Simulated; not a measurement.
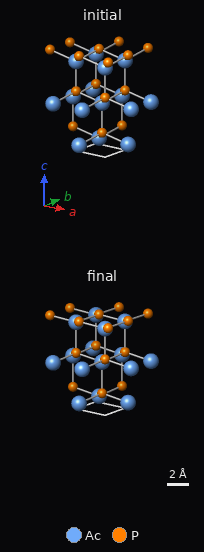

The structure of a slab of composition AcP (cut from the F-43m phase) before (top) and after (bottom) a relaxation, at one scale.

The picture is a ball-and-stick view of the cell of the calculation, outlined in the plane, without the vacuum, seen slightly off an axis.

The slab is the (1 1 1) face of AcP.

Theory: DFT r2SCAN, scalar-relativistic, plane waves, PAW.

The input:
```yaml
crystal:
  lattice:
    - [4.8621268239, 0.0, 0.0]
    - [-2.431063412, 4.210725346, 0.0]
    - [0.0, 0.0, 23.9322973375]
  atoms:
    - { symbol: Ac, position: [0.3333333333, 0.6666666667, 0.3133840389] }
    - { symbol: P, position: [0.6666666667, 0.3333333333, 0.3548542525] }
    - { symbol: Ac, position: [0.6666666667, 0.3333333333, 0.4792648932] }
    - { symbol: P, position: [0.0, 0.0, 0.5207351068] }
    - { symbol: Ac, position: [0.0, 0.0, 0.6451457475] }
    - { symbol: P, position: [0.3333333333, 0.6666666667, 0.6866159611] }
basis:
  ecutwfc: 600
  ecutrho_ratio: 5
kpoints:
  mp_grid: { grid: [6, 6, 1] }
hamiltonian:
  xc: r2scan
scf:
  occupations: { method: gaussian, width: 0.05 }
output:
  forces: true
  eigenvalues: true
  write_density: true
  write_potential: true
  elf: true
  volumetric_format: npy
relax:
  adjacent_minimum: "off"
  f_tol: 0.02
  max_steps: 60
efield:
  axis: 3
  dipole_correction: true
  ramp_width: 0.04
```

Command:
```bash
dft run input.yaml --threads 2 --pin off --max-ram 5632MiB --backend cpu --events-out ev --progress --plain --runs-dir out
```

What changed between the two?

After 4 geometry steps the energy has fallen by 0.232 eV per cell of the calculation. Largest force component: 0.93 eV/Å at the start, 0.014 eV/Å at the end. P6 moves most relative to the structure's centre: 0.47 Å along the normal (−c). Largest moves by element: P 0.47 Å, Ac 0.29 Å. The cell stays as it was. Among the contacts that change: P2–Ac3 2.977 → 3.125 Å, Ac5–P6 2.977 → 2.853 Å, P4–Ac5 2.977 → 3.071 Å, Ac3–P4 2.977 → 2.899 Å. Bond angles that change, for instance: P4–Ac5–P6 109.5° → 100.3°, Ac5–P6–Ac5 109.5° → 116.9°, P6–Ac5–P6 109.5° → 116.9°.

The r2SCAN relaxation behind this (6 atoms in its input) took 3.6 min (wall time) on 2 threads of Arm Neoverse V2, with a peak memory of 3.1 GiB. The host was shared, so the time is rough. The program was a development build.
